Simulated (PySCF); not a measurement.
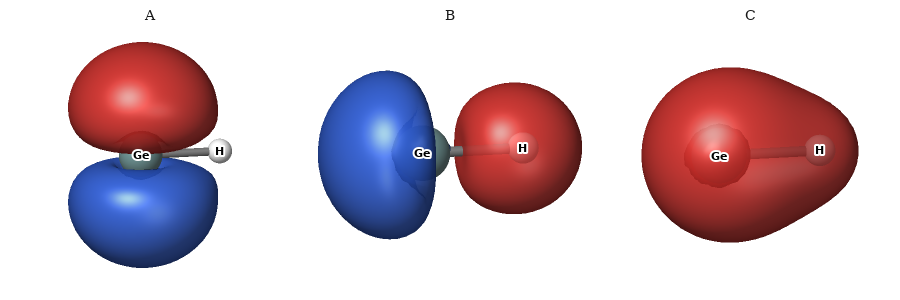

Figure. GeH (charge +1). Three frontier orbitals, each drawn at the value that holds 80 % of its norm (red and blue are the two phases), in no order; of a degenerate pair one member is drawn.

These are results of PBE0/pcseg-1, non-relativistic, at a bond length of 1.591 Å (PySCF 2.14.0), not measurements.

> Name the orbitals and rank them from lowest to highest energy.

Orbital C: σ, occupied, −21.65 eV; mainly on Ge (85 %).
Orbital B: σ, occupied, −15.07 eV; mainly on Ge (70 %).
Orbital A: π, empty, −10.29 eV; almost wholly on Ge.
